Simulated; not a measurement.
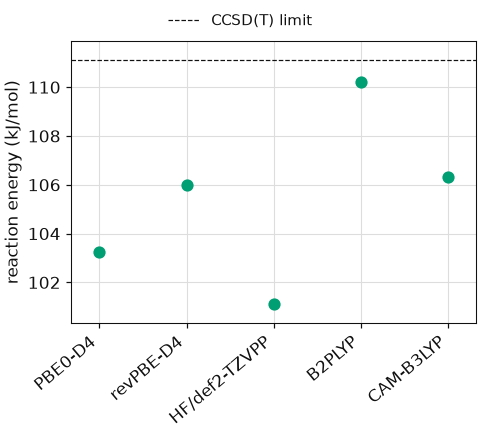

Electronic reaction energy of CH₅AlO₃ (C[O][Al]([OH])[OH]) + H₂ ([H][H]) → AlH₃O₂ ([OH][AlH][OH]) + CH₄O (CO) (SMILES in brackets) at several levels (functionals in def2-TZVPP unless a basis is named), isolated molecules at PBE0-D4 triple-zeta geometries, minima by their frequencies, no zero-point or thermal terms. The line is frozen-core CCSD(T) at the basis limit (MP2 extrapolated from triple and quadruple zeta, plus CCSD(T) less MP2 in a smaller set). B2PLYP holds a correlation term that converges slowly with the basis, so part of the distance to the limit is basis error. No dispersion term is added to B2PLYP and CAM-B3LYP.

> Which level comes closest to the line (CCSD(T) limit), and which misses most?

Closest B2PLYP (110.2 kJ/mol), against 111.1 kJ/mol; farthest HF/def2-TZVPP (101.1 kJ/mol).

> Give the values.

| level | kJ/mol | less CCSD(T) limit |
| --- | --- | --- |
| PBE0-D4 | 103.3 | −7.8 |
| revPBE-D4 | 106.0 | −5.1 |
| HF/def2-TZVPP | 101.1 | −10.0 |
| B2PLYP | 110.2 | −0.9 |
| CAM-B3LYP | 106.3 | −4.8 |
| CCSD(T) limit | 111.1 | 0.0 |

Caveats: one conformer of each flexible molecule.
